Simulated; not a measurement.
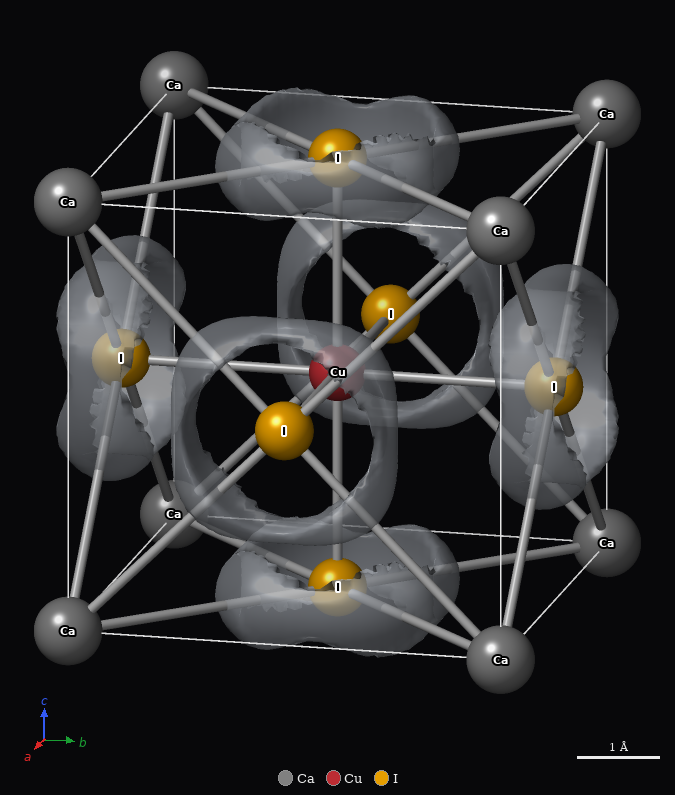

The picture shows: CaCuI3. Isosurface of the electron localisation function at 0.75 (grey), seen slightly off an axis. Core shells and regions of very low density are left out. Sticks mark near contacts.

Space group Pm-3m; a cell that goes back to a database of computed crystals (as listed there, or changed since), not necessarily the ambient phase; started from the KZnF3-221 prototype, which need not be the ambient phase; computed without spin polarisation.

Theory: DFT, r2SCAN+rVV10, plane waves, PAW.

In a PAW calculation such maps are meaningful between the atoms, not at the nuclei.

### Where are the electrons localised?

At this value the surface marks out three regions wrapped around I (the valence shell of each), counted in one cell of 5 atoms. Regions shared between cells count once. Along the contacts the grid gives the following. Cu–I (2.72 Å): the ELF is about 0.50 at the midpoint. Ca–I (3.85 Å): the ELF peaks at about 0.80 in the valence shell of I, 1.3 Å from its nucleus, and drops to about 0 between the two atoms; a closed-shell, largely ionic contact.

Time and hardware: the r2SCAN+rVV10 single point behind this (5 atoms in its input) took 41 s of wall time on 2 threads of Intel Xeon at 2.5 GHz (Skylake/Cascade Lake), with a peak memory of 0.97 GiB. The host was shared, and the program was a development build.
